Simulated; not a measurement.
# KSi2C2: one candidate of a structure search

Where does this trial cell of KSi2C2 go when cell and atoms are let free?

Method: DFT PBE, scalar-relativistic, plane waves, PAW.

1 further run of the same task is left out (it didn't finish).

### Step 1. The system as given

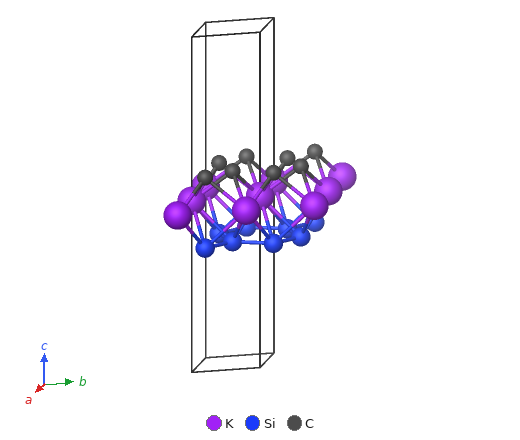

Start, viewed slightly off an axis; potassium purple, silicon blue, carbon dark grey. 2×2×1 cells are drawn. Atoms on the faces are drawn again on the opposite ones.

Coordinates:

```cif
data_structure
_symmetry_space_group_name_H-M 'P 1'
_symmetry_Int_Tables_number 1
_cell_length_a 3.7909
_cell_length_b 3.7909
_cell_length_c 18.0000
_cell_angle_alpha 90.000
_cell_angle_beta 90.000
_cell_angle_gamma 120.000
_cell_volume 224.02
loop_
_atom_site_label
_atom_site_type_symbol
_atom_site_fract_x
_atom_site_fract_y
_atom_site_fract_z
_atom_site_occupancy
K1 K 0.00000 0.00000 0.51167 1
Si1 Si 0.33333 0.66667 0.39482 1
Si2 Si 0.66667 0.33333 0.39482 1
C1 C 0.33333 0.66667 0.60518 1
C2 C 0.66667 0.33333 0.60518 1
```

Recipe of the guess: Janus sheet modelled on a layer of TiB4, with Si on the B sites and K on the Ti sites. Lengths come from tabulated atomic sizes and are only a guess.

Only a and b are periodic; c spans vacuum, so the box's volume, pressure and space group aren't properties of the sheet.

### Step 2. A first look at the guess

File input.yaml:

```yaml
crystal:
  lattice:
    - [3.79089735, 0.0, 0.0]
    - [-1.89544867, 3.28301341, 0.0]
    - [0.0, 0.0, 18.0]
  atoms:
    - { symbol: K, position: [0.0, 0.0, 0.51166667] }
    - { symbol: Si, position: [0.33333333, 0.66666667, 0.39482045] }
    - { symbol: Si, position: [0.66666667, 0.33333333, 0.39482045] }
    - { symbol: C, position: [0.33333333, 0.66666667, 0.60517955] }
    - { symbol: C, position: [0.66666667, 0.33333333, 0.60517955] }
  periodic: [true, true, false]
basis:
  ecutwfc: 420
kpoints:
  mp_grid: { grid: [6, 6, 1] }
hamiltonian:
  xc: pbe
scf:
  occupations: { method: gaussian, width: 0.1 }
  lower_state_search: "off"
output:
  forces: true
  stress: true
  eigenvalues: true
```

Started as:

```
$ dft run input.yaml --threads 1 --pin off --max-ram 2048MiB --backend cpu --events-out ev --progress --plain --runs-dir out
```

The program printed (excerpt; [...] marks lines left out):

```text
[...]
SCF converged after 9 iterations
Free energy (F): -3300.360013 eV
[...]
E sigma→0 (E₀):  -3300.348415 eV
Entropy (-TS):   -0.023197 eV (-4.639 meV/atom)
Fermi energy:    -5.544892 eV
[...]
--- Forces (eV/Å), atoms counted from 1 ---
  atom   1  K      0.00000000    -0.00000000     1.34755341
  atom   2  Si    -0.00000000    -0.00000000    -1.17289457
  atom   3  Si    -0.00000000     0.00000000    -1.17289457
  atom   4  C     -0.00000000     0.00000000     0.49911245
  atom   5  C      0.00000000    -0.00000000     0.49911245
[...]
--- 2D stress c σ (N/m, compression-positive) ---
       -1.995162      -0.000000       0.000000
        0.000000      -1.995162       0.000000
        0.000000       0.000000       0.000000
  P = ½ c Tr σ = -1.9952 N/m
--- Band table (eV; the first three rows and the last of 7) ---
  k-point 0: bands = ["-34.9428", "-19.4525", "-18.3403", "-18.3403", "-17.4115", "-16.1349", "-9.7021", "-9.2226", "-7.7389", "-7.7389", "-7.2202", "-7.2202", "-7.2002", "-3.8858", "-3.6770", "-3.6770", "-2.7969", "-2.5840"]
[...]
  ° read free of the cell's end (the report's vacuum.weakly_bound_levels)
```

Wall time 4.8 s (1 thread of Arm Neoverse V2, shared host); peak memory 0.44 GiB.

From the probe: largest force 1.35 eV/Å, gap on this mesh none (metal). A guess like this is first relaxed loosely on the coarse mesh.

### Step 3. Spin check on a coarse mesh

Changes to input.yaml since step 2:

```diff
@@ -9,4 +9,4 @@
     - { symbol: Si, position: [0.66666667, 0.33333333, 0.39482045] }
-    - { symbol: C, position: [0.33333333, 0.66666667, 0.60517955] }
-    - { symbol: C, position: [0.66666667, 0.33333333, 0.60517955] }
+    - { symbol: C, position: [0.33333333, 0.66666667, 0.60517955], spin: 1.0 }
+    - { symbol: C, position: [0.66666667, 0.33333333, 0.60517955], spin: 1.0 }
   periodic: [true, true, false]
@@ -25 +25,4 @@
   eigenvalues: true
+  populations: true
+magnetization:
+  spin_polarized: true
```

Started as:

```
$ dft run input.yaml --threads 1 --pin off --max-ram 2048MiB --backend cpu --events-out ev --progress --plain --runs-dir out
```

The program printed (excerpt; [...] marks lines left out):

```text
[...]
SCF converged after 23 iterations
Magnetization: 0.0002 μB (12.5001 up, 12.4999 down)
Absolute magnetization: 0.0002 μB (∫|ρ↑−ρ↓|, with the PAW one-centre terms)
Spin contamination: 0.0000 ħ² per cell (⟨S²⟩ above its minimum at these occupations)
[...]
  ° read free of the cell's end (the report's vacuum.weakly_bound_levels)
--- Löwdin populations: 5 sites ---
  site symbol       q [e]    m [muB]
     0      K      8.1659     0.0000
     1     Si      4.0715     0.0000
     2     Si      4.0715     0.0000
     3      C      4.2318     0.0001
     4      C      4.2318     0.0001
  spilling = 0.009101 (of n_electrons = 25.000000)
```

Wall time 22 s (1 thread of Arm Neoverse V2, shared host); peak memory 0.53 GiB.

Site by site:

| atom | Löwdin electrons |
| --- | --- |
| K1 | 8.17 |
| Si2 | 4.07 |
| Si3 | 4.07 |
| C4 | 4.23 |
| C5 | 4.23 |

The Löwdin counts miss 0.23 of the 25 electrons, which the atomic orbitals do not span, so they are no charges.

The same cell is solved with trial moments on C. The largest site moment that stays is 0.00 μB and the cell's total 0.00 μB. The workflow keeps spin only above 0.25 μB on a site, so the next run goes without spin.

(Continued in part 2 of 3.)
